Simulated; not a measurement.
# A look at 81B₂O₃–19MgO (mol %) glass

An 81B₂O₃–19MgO (mol %) glass at 2.18 g/cm³. 137 atoms were held at 3000 K as a melt, then quenched to 300 K at 20 K/ps, with Guillot and Sator's pair potential (2007) with the boron terms of Wang and co-workers (2018). After that the atoms were relaxed with PBE in the fixed cell. The frame is the periodic cell; solids at its faces reach over the edge.

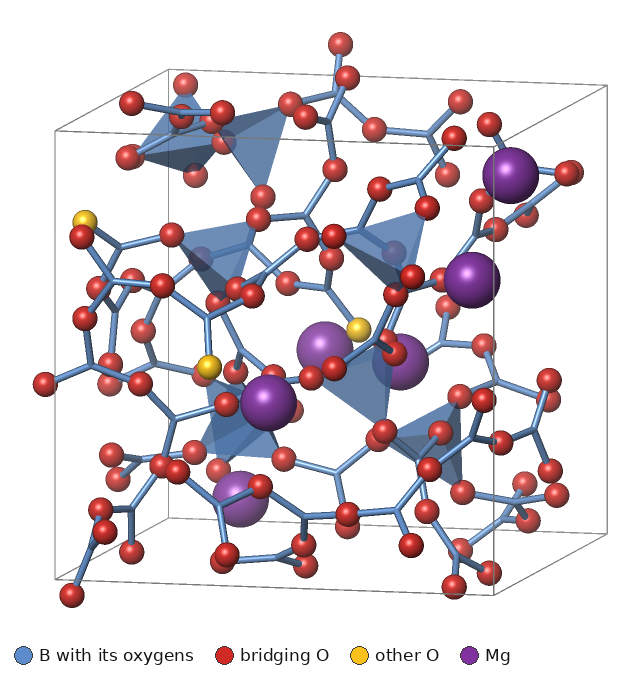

Each solid has a B atom inside and that atom's oxygens at its corners; atoms with fewer than four oxygens are drawn with sticks. 77 of the 81 oxygens (red) bridge: they belong to two or more such atoms. The other 4 (yellow) don't. Neighbouring groups share one corner each, never an edge. Real B₂O₃ glass holds many flat rings of three boron atoms (boroxol rings); in this cell there are none.

Values given without a source come from calculations.

Measured cost: 7.7 min on 4 threads of Arm Neoverse V1, shared host (relaxation of atoms, PBE, Mg6B50O81, 137 atoms, k-mesh 1×1×1, cutoff 420 eV).
